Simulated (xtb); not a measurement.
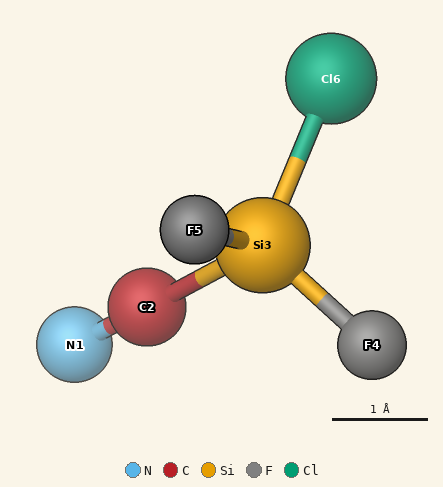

The input geometry (ball-and-stick view, seen at a tilt; atoms are numbered from 1 in the order of the input).

**Energy and gradient calculation of CClF$_{2}$NSi**

System: CClF$_{2}$NSi.
Method: GFN1-xTB (xtb 6.7.1).

The geometry comes from this level: PBE0-D4/def2-TZVP.

Log:
```
* xtb version 6.7.1
   ID    Z sym.   atoms
    1    7 n      1
    2    6 c      2
    3   14 si     3
    4    9 f      4, 5
    5   17 cl     6

           -------------------------------------------------
          |                Calculation Setup                |
           -------------------------------------------------

          program call               : xtb --json -c 0 --gfn 1 --grad -- coord
          coordinate file            : coord
          omp threads                :                     1

           -------------------------------------------------
          |                 G F N 1 - x T B                 |
           -------------------------------------------------

      * Hamiltonian:
        H0-scaling (s, p, d)           1.850000    2.250000    2.000000
        zeta-weighting                 0.000000
      * Dispersion:
        s8                             2.400000
        a1                             0.630000
        a2                             5.000000
        s9                             0.000000
      * Repulsion:
        kExp                           1.500000
        rExp                           1.000000
      * Coulomb:
        alpha                          2.000000
        third order                    atomic
        anisotropic                    false
      * Halogen bond correction:
        rad-scale                      1.300000
        damping                        0.440000

          ...................................................
          :                      SETUP                      :
          :.................................................:
          :  # basis functions                  36          :
          :  # atomic orbitals                  34          :
          :  # shells                           14          :
          :  # electrons                        34          :
          :  # halogen bonds                     1          :
          :  max. iterations                   250          :
          :  Hamiltonian                  GFN1-xTB          :
          :  restarted?                      false          :
          :  GBSA solvation                  false          :
          :  PC potential                    false          :
          :  electronic temp.          300.0000000     K    :
          :  accuracy                    1.0000000          :
          :  -> integral cutoff          0.2500000E+02      :
          :  -> integral neglect         0.1000000E-07      :
          :  -> SCF convergence          0.1000000E-05 Eh   :
          :  -> wf. convergence          0.2000000E-04 e    :
          :  Broyden damping             0.4000000          :
          :  net charge                          0          :
          :  unpaired electrons                  0          :
          ...................................................

 iter      E             dE          RMSdq      gap      omega  full diag
   1    -22.0252470 -0.220252E+02  0.898E+00    5.43       0.0  T
   2    -22.0335147 -0.826772E-02  0.517E+00    5.53       1.0  T
   3    -22.0118815  0.216333E-01  0.221E+00    5.42       1.0  T
   4    -22.0377164 -0.258349E-01  0.199E-01    5.53       1.0  T
   5    -22.0377358 -0.194507E-04  0.961E-02    5.52       1.0  T
   6    -22.0377659 -0.300170E-04  0.361E-02    5.52       1.1  T
   7    -22.0377714 -0.558958E-05  0.204E-03    5.52      20.1  T
   8    -22.0377715 -0.119816E-07  0.569E-04    5.52      71.8  T
   9    -22.0377715 -0.291333E-08  0.121E-04    5.52     337.5  T
  10    -22.0377715 -0.786571E-11  0.938E-06    5.52    4354.1  T

   *** convergence criteria satisfied after 10 iterations ***

         #    Occupation            Energy/Eh            Energy/eV
      -------------------------------------------------------------
         1        2.0000           -0.9383681             -25.5343
       ...           ...                  ...                  ...
        11        2.0000           -0.5474039             -14.8956
        12        2.0000           -0.5243852             -14.2692
        13        2.0000           -0.5095712             -13.8661
        14        2.0000           -0.5086251             -13.8404
        15        2.0000           -0.4946927             -13.4613
        16        2.0000           -0.4933169             -13.4238
        17        2.0000           -0.4763429             -12.9620 (HOMO)
        18                         -0.2734679              -7.4414 (LUMO)
        19                         -0.2724812              -7.4146
        20                         -0.1420009              -3.8640
        21                         -0.1089338              -2.9642
        22                         -0.1057072              -2.8764
       ...                                ...                  ...
        34                          1.3023697              35.4393
      -------------------------------------------------------------
                  HL-Gap            0.2028750 Eh            5.5205 eV
             Fermi-level           -0.3749054 Eh          -10.2017 eV

 SCC (total)                   0 d,  0 h,  0 min,  0.004 sec
 SCC setup                      ...        0 min,  0.000 sec (  1.641%)
 Dispersion                     ...        0 min,  0.000 sec (  0.711%)
 classical contributions        ...        0 min,  0.000 sec (  0.504%)
 integral evaluation            ...        0 min,  0.001 sec ( 23.643%)
 iterations                     ...        0 min,  0.001 sec ( 34.310%)
 molecular gradient             ...        0 min,  0.001 sec ( 37.180%)
 printout                       ...        0 min,  0.000 sec (  1.831%)

         :::::::::::::::::::::::::::::::::::::::::::::::::::::
         ::                     SUMMARY                     ::
         :::::::::::::::::::::::::::::::::::::::::::::::::::::
         :: total energy             -21.880036860614 Eh    ::
         :: gradient norm              0.024064554724 Eh/a0 ::
         :: HOMO-LUMO gap              5.520510000294 eV    ::
         ::.................................................::
         :: SCC energy               -22.037771457931 Eh    ::
         :: -> electrostatic           0.031665473046 Eh    ::
         :: repulsion energy           0.159994769664 Eh    ::
         :: dispersion energy         -0.002260172347 Eh    ::
         :: halogen bond corr.         0.000000000000 Eh    ::
         :: add. restraining           0.000000000000 Eh    ::
         :: total charge               0.000000000000 e     ::
         :::::::::::::::::::::::::::::::::::::::::::::::::::::

           -------------------------------------------------
          |                Property Printout                |
           -------------------------------------------------

    * Orbital Energies and Occupations

         #    Occupation            Energy/Eh            Energy/eV
      -------------------------------------------------------------
         1        2.0000           -0.9383681             -25.5343
       ...           ...                  ...                  ...
         5        2.0000           -0.6255383             -17.0218
         6        2.0000           -0.5817677             -15.8307
         7        2.0000           -0.5756327             -15.6638
         8        2.0000           -0.5701933             -15.5157
         9        2.0000           -0.5660983             -15.4043
        10        2.0000           -0.5558558             -15.1256
        11        2.0000           -0.5474039             -14.8956
        12        2.0000           -0.5243852             -14.2692
        13        2.0000           -0.5095712             -13.8661
        14        2.0000           -0.5086251             -13.8404
        15        2.0000           -0.4946927             -13.4613
        16        2.0000           -0.4933169             -13.4238
        17        2.0000           -0.4763429             -12.9620 (HOMO)
        18                         -0.2734679              -7.4414 (LUMO)
        19                         -0.2724812              -7.4146
        20                         -0.1420009              -3.8640
        21                         -0.1089338              -2.9642
        22                         -0.1057072              -2.8764
        23                         -0.0683810              -1.8607
        24                         -0.0682278              -1.8566
        25                         -0.0200130              -0.5446
        26                          0.0138127               0.3759
        27                          0.0292962               0.7972
        28                          0.0569613               1.5500
       ...                                ...                  ...
        34                          1.3023697              35.4393
      -------------------------------------------------------------
                  HL-Gap            0.2028750 Eh            5.5205 eV
             Fermi-level           -0.3749054 Eh          -10.2017 eV

  Mulliken/CM5 charges         n(s)   n(p)   n(d)
     1n    -0.25764 -0.37932   1.677  3.581  0.000
     2c     0.17502  0.33597   1.112  2.713  0.000
     3si    0.54487  0.40783   0.961  1.292  1.202
     4f    -0.21470 -0.19114   1.754  5.460  0.000
     5f    -0.21464 -0.19108   1.754  5.460  0.000
     6cl   -0.03290  0.01773   1.885  5.160 -0.012

Wiberg/Mayer (AO) data.
largest (>0.10) Wiberg bond orders for each atom

 ---------------------------------------------------------------------------
     #   Z sym  total        # sym  WBO       # sym  WBO       # sym  WBO
 ---------------------------------------------------------------------------
     1   7 n    3.004 --     2 c    2.849     3 si   0.109
     2   6 c    3.906 --     1 n    2.849     3 si   0.986
     3  14 si   5.038 --     6 cl   1.422     5 f    1.261     4 f    1.261
                             2 c    0.986     1 n    0.109
     4   9 f    1.343 --     3 si   1.261
     5   9 f    1.343 --     3 si   1.261
     6  17 cl   1.537 --     3 si   1.422
 ---------------------------------------------------------------------------

Topologies differ in total number of bonds
Writing topology from bond orders to xtbtopo.mol

 dipole moment from electron density (au)
     X       Y       Z
  -0.5828   0.4110  -0.2132  total (Debye):    1.892

           -------------------------------------------------
          | TOTAL ENERGY              -21.880036860614 Eh   |
          | GRADIENT NORM               0.024064554724 Eh/α |
          | HOMO-LUMO GAP               5.520510000294 eV   |
           -------------------------------------------------

------------------------------------------------------------------------
------------------------------------------------------------------------
 total:
 *  cpu-time:     0 d,  0 h,  0 min,  0.008 sec
 * ratio c/w:     1.000 speedup
 SCF:
 *  cpu-time:     0 d,  0 h,  0 min,  0.004 sec
 * ratio c/w:     1.000 speedup
```

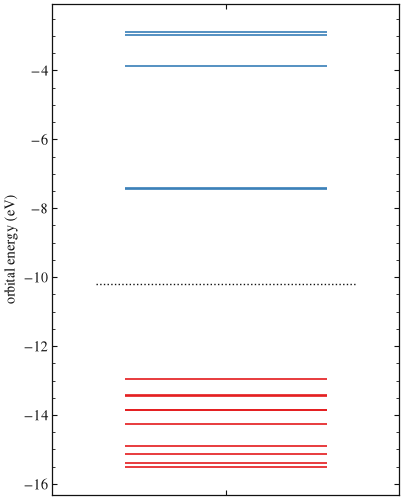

Orbital energies near the frontier; the dotted line parts filled from empty levels, and levels within 0.02 eV of each other stand side by side. Highest filled −12.96 eV, lowest empty −7.44 eV, 5.52 eV apart.

This output came from the following input.

Input (coord):
```
$coord
      3.638478680354     -2.063958873316      2.035990926672  n
      1.946606880977     -1.151410127734      1.020452107298  c
     -0.745307983552      0.333914606221     -0.548587493979  si
     -2.811723500831     -1.739114952493     -0.997208475965  f
      0.165540008517      1.359091028831     -3.172850163247  f
     -2.114414560844      3.140535846516      1.574897752263  cl
$end
```

Run as:
```bash
xtb --json -c 0 --gfn 1 --grad -- coord > xtb.out
```

Key numbers:

- outcome: converged
- electrons treated: 34
- total energy: −21.880037 hartree
- dispersion energy: −0.002260 hartree
- basis functions: 36
- largest force: 0.890 eV/Å
- HOMO: −12.96 eV
- LUMO: −7.44 eV
- dipole moment: 1.89 D
- hardware: 1 thread of AMD EPYC (Zen 5), 16 GiB of memory available, shared host
- peak memory: 0.077 GiB
